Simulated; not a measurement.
# C4H14N2Si: geometry relaxation (part 1 of 2)

System: C4H14N2Si.
Method: HF/STO-3G, RHF.

The geometry comes from this level: PBE0-D4/def2-TZVP. Figures and captions count atoms from 1; the log counts them from 0 in places.

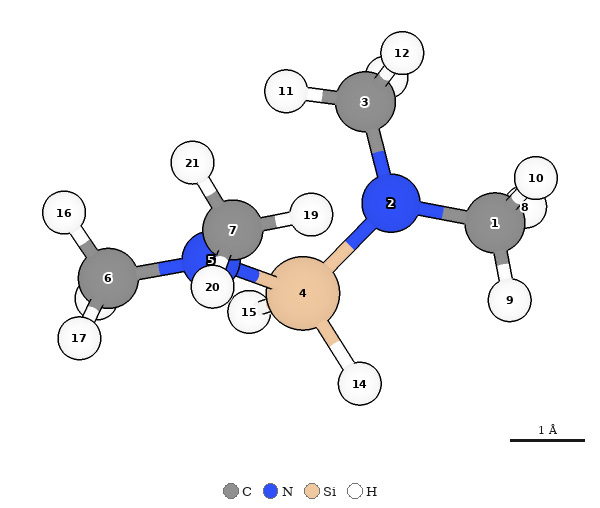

*The input geometry (ball-and-stick view, seen at a tilt; atoms are numbered from 1 in the order of the input).*

Bond lengths as drawn: C–H 1.09 to 1.10 Å, C–N 1.44 Å, H–Si 1.49 Å and N–Si 1.71 Å.

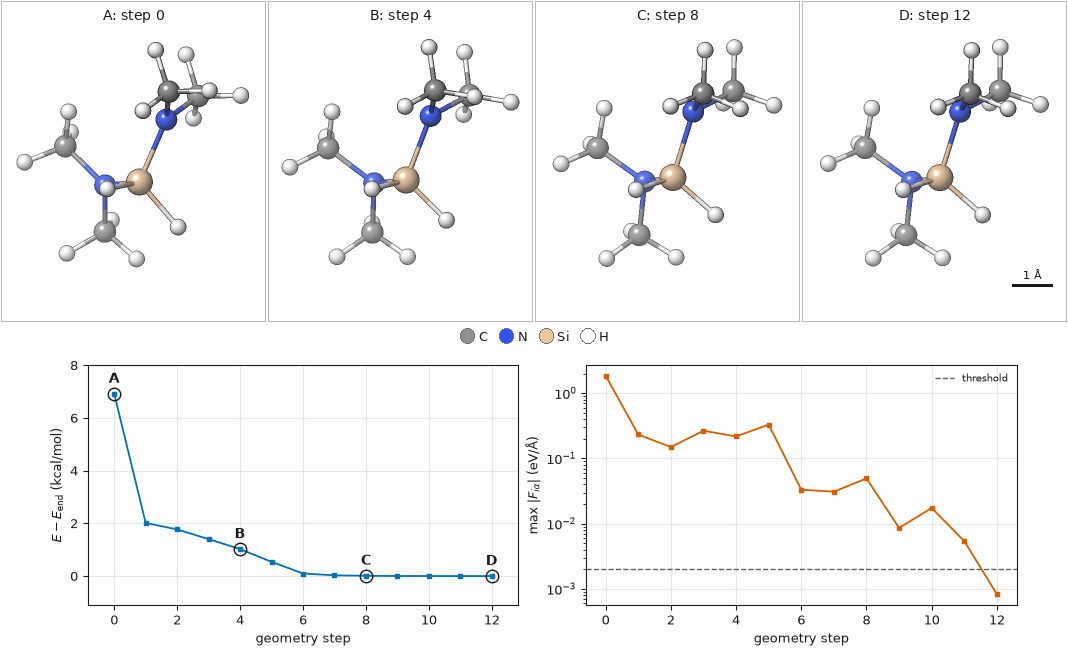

*Frames of the relaxation (ball-and-stick view, seen at a tilt) above the curves, on which the letters mark them (the first geometry is step 0 here and step 1 in the log).*

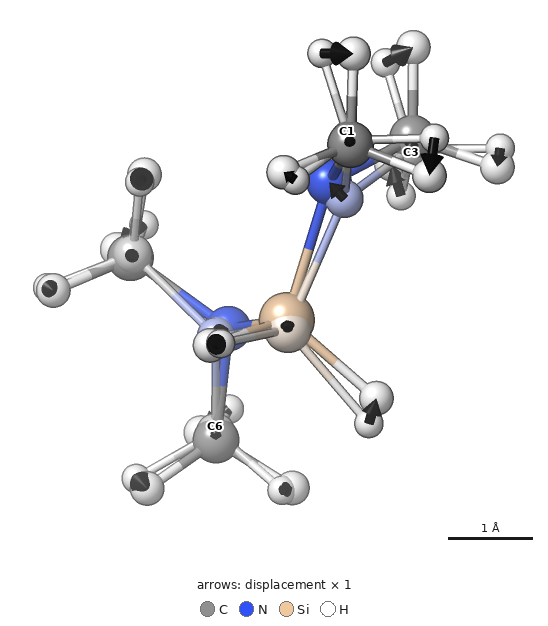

*Start (faint) and end (solid) with the displacements as black arrows, at true length (ball-and-stick view, seen at a tilt). The two geometries are laid on each other by the best rigid fit.*

The largest moves after the best rigid fit, 0.47 Å, are those of H12 and H21. By element the largest moves are H 0.47 Å, N 0.27 Å, Si 0.14 Å, C 0.14 Å. Among the contacts that change: Si4–H14 1.494 → 1.426 Å, C1–N2 1.439 → 1.473 Å, N2–Si4 1.714 → 1.745 Å, C1–H10 1.099 → 1.091 Å. Among the angles that change: C1–N2–Si4 123.6° → 117.8°, C3–N2–Si4 121.3° → 116.9°, N2–Si4–H14 103.4° → 106.9°. The energy falls by 6.92 kcal/mol in 12 geometry steps. Largest force component: 1.9 eV/Å at the start, 0.00083 eV/Å at the end. (Atoms are counted from 1 in the order of the input.)

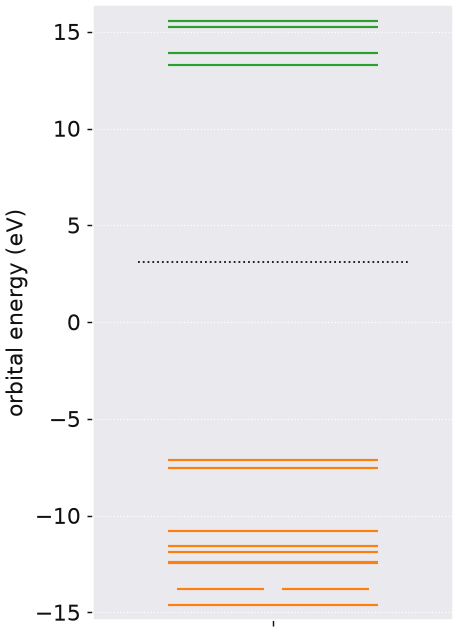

*Orbital energies near the frontier; the dotted line parts filled from empty levels, and levels within 0.02 eV of each other stand side by side.*

Highest filled −7.11 eV, lowest empty 13.30 eV, 20.41 eV apart.

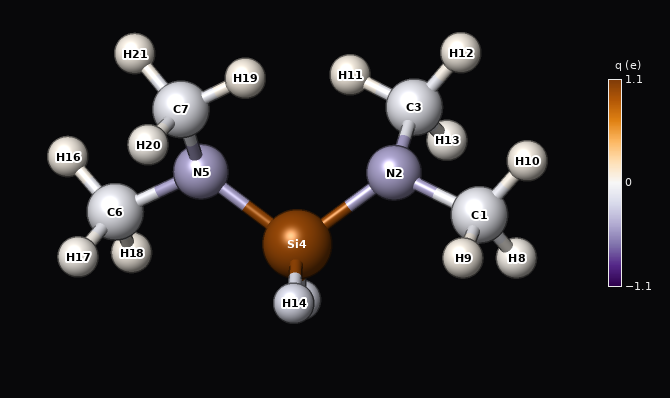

*Mulliken charges, as the colour of each atom (ball-and-stick view, seen at a tilt; atoms are numbered from 1 in the order of the input).*

By element: C −0.09, N −0.46, Si +1.01 and H −0.18 to +0.07 e.

The input and output of the run follow.

Input file:
```yaml
crystal:
  periodic: [false, false, false]
  atoms:
    - {symbol: C, position_ang: [1.061960, -1.916750, -1.628160]}
    - {symbol: "N", position_ang: [0.400570, -0.742520, -1.123120]}
    - {symbol: C, position_ang: [0.601640, 0.434280, -1.930070]}
    - {symbol: Si, position_ang: [-0.781910, -0.779030, 0.116660]}
    - {symbol: "N", position_ang: [-0.570940, 0.572760, 1.148560]}
    - {symbol: C, position_ang: [-1.662270, 1.318740, 1.717630]}
    - {symbol: C, position_ang: [0.710850, 0.873280, 1.734350]}
    - {symbol: H, position_ang: [0.700660, -2.201840, -2.627050]}
    - {symbol: H, position_ang: [0.897470, -2.763070, -0.958680]}
    - {symbol: H, position_ang: [2.145370, -1.753060, -1.707170]}
    - {symbol: H, position_ang: [0.107140, 1.294450, -1.473900]}
    - {symbol: H, position_ang: [1.670160, 0.672350, -2.018730]}
    - {symbol: H, position_ang: [0.205720, 0.311870, -2.948790]}
    - {symbol: H, position_ang: [-0.587450, -2.122430, 0.740340]}
    - {symbol: H, position_ang: [-2.204240, -0.658920, -0.323860]}
    - {symbol: H, position_ang: [-1.496600, 2.399410, 1.610240]}
    - {symbol: H, position_ang: [-1.793680, 1.113080, 2.790020]}
    - {symbol: H, position_ang: [-2.597140, 1.069760, 1.212130]}
    - {symbol: H, position_ang: [1.497590, 0.304170, 1.234690]}
    - {symbol: H, position_ang: [0.743470, 0.633920, 2.807280]}
    - {symbol: H, position_ang: [0.951650, 1.939540, 1.627610]}
basis:
  gaussian: {orbitals: STO-3G}
total_charge: 0
hamiltonian: {xc: hf}
relax: {f_tol: 0.002}
output: {orbitals: {seedname: orbitals}}
```

Launch command:
```bash
dft run run.yaml --threads 1 --pin off --max-ram 3480MiB --events-out events.jsonl --progress --plain --runs-dir runs
```

Output:
```
The last accepted step is kept in runs//last_step.txt (removed where the run ends without a failure and the disk answers)
Functional definition: HF
  name "HF"
  exchange = exact_x
  correlation = 0
792 factors; integrals over basis functions are off by at most 1.1e-5 eV
mean field evaluation 1: about -14988.4506 eV, gradient 2.2e1 eV
mean field evaluation 2: about -14988.8009 eV, gradient 2.2e1 eV
mean field evaluation 4: about -14990.5418 eV, gradient 1.5e0 eV
mean field evaluation 8: about -14990.5512 eV, gradient 2.3e-2 eV
mean field -14990.55123921 eV, -550.8925970803 hartree, gradient 4.0e-5 eV, S^2 0.000000; 0 other end points of the search recorded, 0 dependent functions left out
the calculation of the forces begins
reference -14990.55123921 eV, -550.8925970803 hartree; 33, 33 occupied and 20, 20 virtual orbitals, 792 factors
relax step   1: F+E_penalty+E_count = -14990.55123921 eV  Δ(F+E_penalty+E_count) = +0.000e0 eV  max|allowed force component| = 1.860e0 eV/Å  Δτ_max = 0.0000 Å  (27 SCF iters, accepted)
these checks for a lower state are left out or cut short: starts, cluster_reference, orbital_swaps, neighbouring_geometries, increment
792 factors; integrals over basis functions are off by at most 1.0e-5 eV
mean field evaluation 16: about -14990.7638 eV, gradient 9.2e-6 eV
mean field -14990.76375462 eV, -550.9004068778 hartree, gradient 9.1e-6 eV, S^2 0.000000; 0 other end points of the search recorded, 0 dependent functions left out
[... from here on the field's lines of each further geometry are left out, up to the last ...]
relax step   2: F+E_penalty+E_count = -14990.76375462 eV  Δ(F+E_penalty+E_count) = -2.125e-1 eV  max|allowed force component| = 2.330e-1 eV/Å  Δτ_max = 0.0987 Å  (23 SCF iters, accepted)
relax step   3: F+E_penalty+E_count = -14990.77436042 eV  Δ(F+E_penalty+E_count) = -1.061e-2 eV  max|allowed force component| = 1.493e-1 eV/Å  Δτ_max = 0.0376 Å  (23 SCF iters, accepted)
relax step   4: F+E_penalty+E_count = -14990.79031176 eV  Δ(F+E_penalty+E_count) = -1.595e-2 eV  max|allowed force component| = 2.660e-1 eV/Å  Δτ_max = 0.1517 Å  (29 SCF iters, accepted)
relax step   5: F+E_penalty+E_count = -14990.80680550 eV  Δ(F+E_penalty+E_count) = -1.649e-2 eV  max|allowed force component| = 2.173e-1 eV/Å  Δτ_max = 0.0765 Å  (29 SCF iters, accepted)
relax step   6: F+E_penalty+E_count = -14990.82769893 eV  Δ(F+E_penalty+E_count) = -2.089e-2 eV  max|allowed force component| = 3.300e-1 eV/Å  Δτ_max = 0.1363 Å  (28 SCF iters, accepted)
relax step   7: F+E_penalty+E_count = -14990.84695784 eV  Δ(F+E_penalty+E_count) = -1.926e-2 eV  max|allowed force component| = 3.317e-2 eV/Å  Δτ_max = 0.0825 Å  (29 SCF iters, accepted)
relax step   8: F+E_penalty+E_count = -14990.84992371 eV  Δ(F+E_penalty+E_count) = -2.966e-3 eV  max|allowed force component| = 3.097e-2 eV/Å  Δτ_max = 0.0720 Å  (22 SCF iters, accepted)
relax step   9: F+E_penalty+E_count = -14990.85067267 eV  Δ(F+E_penalty+E_count) = -7.490e-4 eV  max|allowed force component| = 4.944e-2 eV/Å  Δτ_max = 0.0641 Å  (23 SCF iters, accepted)
relax step  10: F+E_penalty+E_count = -14990.85104818 eV  Δ(F+E_penalty+E_count) = -3.755e-4 eV  max|allowed force component| = 8.609e-3 eV/Å  Δτ_max = 0.0107 Å  (24 SCF iters, accepted)
relax step  11: F+E_penalty+E_count = -14990.85109765 eV  Δ(F+E_penalty+E_count) = -4.947e-5 eV  max|allowed force component| = 1.741e-2 eV/Å  Δτ_max = 0.0095 Å  (24 SCF iters, accepted)
relax step  12: F+E_penalty+E_count = -14990.85114129 eV  Δ(F+E_penalty+E_count) = -4.364e-5 eV  max|allowed force component| = 5.386e-3 eV/Å  Δτ_max = 0.0067 Å  (24 SCF iters, accepted)
the calculation of the forces begins
reference -14990.85114855 eV, -550.9036185455 hartree; 33, 33 occupied and 20, 20 virtual orbitals, 794 factors
relax step  13: F+E_penalty+E_count = -14990.85114855 eV  Δ(F+E_penalty+E_count) = -7.261e-6 eV  max|allowed force component| = 8.277e-4 eV/Å  Δτ_max = 0.0049 Å  (24 SCF iters, accepted)
794 factors; integrals over basis functions are off by at most 2.2e-5 eV
mean field -14990.85114855 eV, -550.9036185455 hartree, gradient 1.1e-5 eV, S^2 0.000000; 1 other end points of the search recorded, 0 dependent functions left out
the calculation of the forces begins
reference -14990.85114855 eV, -550.9036185455 hartree; 33, 33 occupied and 20, 20 virtual orbitals, 794 factors
Total energy: -14990.85114855 eV, -550.9036185455 hartree
Atom 0 at     1.007957    -1.996823    -1.636452 Å, force    -0.000828    -0.000221    -0.000424 eV/Å
Atom 1 at     0.650127    -0.704174    -1.027593 Å, force     0.000160    -0.000813    -0.000405 eV/Å
Atom 2 at     0.715811     0.396558    -2.005361 Å, force    -0.000590    -0.000410    -0.000330 eV/Å
Atom 3 at    -0.679786    -0.677238     0.101401 Å, force     0.000735     0.000732    -0.000107 eV/Å
Atom 4 at    -0.548986     0.804918     1.012513 Å, force    -0.000745     0.000229     0.000492 eV/Å
Atom 5 at    -1.739816     1.267726     1.745601 Å, force    -0.000148    -0.000751     0.000570 eV/Å
Atom 6 at     0.683876     0.997852     1.796595 Å, force    -0.000354    -0.000528     0.000471 eV/Å
Atom 7 at     0.309037    -2.318722    -2.416189 Å, force     0.000270     0.000105     0.000087 eV/Å
Atom 8 at     1.037241    -2.773774    -0.873397 Å, force    -0.000064     0.000185     0.000519 eV/Å
Atom 9 at     1.997879    -1.936827    -2.090202 Å, force     0.000361     0.000408    -0.000060 eV/Å
Atom 10 at     0.499877     1.341304    -1.508091 Å, force     0.000079     0.000676     0.000638 eV/Å
Atom 11 at     1.716123     0.461688    -2.435014 Å, force     0.000719     0.000047     0.000029 eV/Å
Atom 12 at     0.007840     0.280653    -2.832949 Å, force    -0.000290    -0.000183    -0.000101 eV/Å
Atom 13 at    -0.565821    -1.850303     0.903632 Å, force    -0.000391     0.000033     0.000012 eV/Å
Atom 14 at    -1.959508    -0.665548    -0.526944 Å, force     0.000034    -0.000388     0.000043 eV/Å
Atom 15 at    -1.620530     2.312758     2.033893 Å, force     0.000410     0.000360    -0.000056 eV/Å
Atom 16 at    -1.937615     0.696316     2.659092 Å, force     0.000090     0.000252    -0.000140 eV/Å
Atom 17 at    -2.621368     1.195606     1.109653 Å, force     0.000106    -0.000144    -0.000525 eV/Å
Atom 18 at     1.546133     0.696969     1.202935 Å, force     0.000574    -0.000026    -0.000737 eV/Å
Atom 19 at     0.696953     0.421517     2.727845 Å, force    -0.000163    -0.000269     0.000168 eV/Å
Atom 20 at     0.804599     2.049532     2.059013 Å, force     0.000036     0.000707    -0.000144 eV/Å
Dipole moment:    -0.143593    -0.143049     0.021418 e Å
```

Trajectory as extended XYZ (Å, eV, eV/Å), 13 frames, from step=1 to step=13:
```
21
Properties=species:S:1:pos:R:3:forces:R:3 step=1 energy=-14990.55124
C     1.0620   -1.9167   -1.6282    0.5726  -0.8593  -0.4944
N     0.4006   -0.7425   -1.1231   -0.6403   0.2507   0.9453
C     0.6016    0.4343   -1.9301    0.3003   0.8519  -0.7754
Si   -0.7819   -0.7790    0.1167   -1.8595  -1.8522   0.2774
N    -0.5709    0.5728    1.1486    0.1126  -0.7767  -0.8667
C    -1.6623    1.3187    1.7176   -0.7802   0.6520   0.5253
C     0.7108    0.8733    1.7344    0.9551   0.3991   0.5883
H     0.7007   -2.2018   -2.6271    0.1050  -0.0219   0.1762
H     0.8975   -2.7631   -0.9587    0.0693   0.0629  -0.1147
H     2.1454   -1.7531   -1.7072   -0.2025  -0.1191  -0.0209
H     0.1071    1.2945   -1.4739    0.0645  -0.0778  -0.0939
H     1.6702    0.6724   -2.0187   -0.2327   0.0217  -0.0572
H     0.2057    0.3119   -2.9488    0.0847   0.1296   0.1603
H    -0.5875   -2.1224    0.7403   -0.2878   1.6903  -0.5197
H    -2.2042   -0.6589   -0.3239    1.7506  -0.2330   0.3015
H    -1.4966    2.3994    1.6102   -0.1133  -0.1957   0.0680
H    -1.7937    1.1131    2.7900   -0.0486   0.0781  -0.1845
H    -2.5971    1.0698    1.2121    0.0784   0.0846   0.0925
H     1.4976    0.3042    1.2347   -0.0634   0.0787   0.0937
H     0.7435    0.6339    2.8073    0.1038   0.0583  -0.1886
H     0.9516    1.9395    1.6276    0.0316  -0.2223   0.0873
21
Properties=species:S:1:pos:R:3:forces:R:3 step=2 energy=-14990.76375
C     1.0710   -1.9285   -1.6321    0.1389  -0.2330  -0.1419
N     0.3931   -0.7418   -1.1207    0.1551   0.0529   0.0370
C     0.5865    0.4427   -1.9548    0.0209   0.1913  -0.1800
Si   -0.7957   -0.7928    0.1187   -0.0491  -0.0490   0.0074
N    -0.5705    0.5650    1.1472    0.0456   0.1471  -0.0670
C    -1.6734    1.3284    1.7219   -0.2104   0.1618   0.1525
C     0.7230    0.8618    1.7596    0.2157   0.0445   0.1447
H     0.7064   -2.2335   -2.6194   -0.0332   0.0325   0.0279
H     0.9286   -2.7717   -0.9578   -0.0165   0.0171   0.0313
H     2.1482   -1.7644   -1.7280   -0.0317   0.0401   0.0138
H     0.0965    1.3051   -1.5050   -0.0170  -0.0133   0.0417
H     1.6463    0.6902   -2.0638   -0.0199  -0.0599   0.0405
H     0.1820    0.3221   -2.9656   -0.0310  -0.0446   0.0307
H    -0.6231   -2.0388    0.7789    0.0268  -0.1329   0.0556
H    -2.1271   -0.7011   -0.3687   -0.1398   0.0203  -0.0387
H    -1.5048    2.4054    1.6319    0.0378  -0.0340  -0.0146
H    -1.8261    1.1181    2.7863    0.0283  -0.0375  -0.0272
H    -2.6060    1.1006    1.2080    0.0124  -0.0212  -0.0306
H     1.5128    0.2981    1.2651   -0.0192  -0.0228  -0.0363
H     0.7562    0.6127    2.8257   -0.0485  -0.0346  -0.0188
H     0.9761    1.9223    1.6726   -0.0651  -0.0248  -0.0278
21
Properties=species:S:1:pos:R:3:forces:R:3 step=3 energy=-14990.77436
C     1.0790   -1.9323   -1.6346    0.0022  -0.0663  -0.0443
N     0.4106   -0.7378   -1.1183    0.1493   0.0368   0.0416
C     0.5833    0.4391   -1.9721   -0.0219   0.0362  -0.0612
Si   -0.7869   -0.7840    0.1174   -0.0741  -0.0738   0.0111
N    -0.5670    0.5819    1.1417    0.0291   0.1409  -0.0683
C    -1.6769    1.3367    1.7237   -0.0591   0.0097   0.0528
C     0.7220    0.8612    1.7774    0.0451  -0.0132   0.0578
H     0.6917   -2.2418   -2.6113   -0.0026   0.0016   0.0165
H     0.9468   -2.7677   -0.9482    0.0050   0.0120   0.0058
H     2.1533   -1.7658   -1.7508   -0.0218   0.0136  -0.0039
H     0.0986    1.3030   -1.5187    0.0050  -0.0033   0.0070
H     1.6410    0.6832   -2.1003   -0.0177  -0.0178  -0.0063
H     0.1565    0.3010   -2.9714   -0.0015   0.0019   0.0201
H    -0.6143   -2.0307    0.7832    0.0062  -0.0427   0.0227
H    -2.1197   -0.6931   -0.3754   -0.0456   0.0035  -0.0168
H    -1.5028    2.4139    1.6536    0.0142  -0.0212   0.0051
H    -1.8355    1.1024    2.7819   -0.0009  -0.0051  -0.0160
H    -2.6036    1.1171    1.1952    0.0110   0.0039  -0.0081
H     1.5127    0.3022    1.2784   -0.0043   0.0040  -0.0071
H     0.7364    0.5888    2.8382   -0.0010  -0.0044  -0.0197
H     0.9747    1.9226    1.7101   -0.0165  -0.0163   0.0114
```

The run behind this (21 atoms in its input) took 18 s (wall time) on one thread of AMD EPYC 9R45 (Zen 5). The host was shared, so the time is rough. The program was a development build.
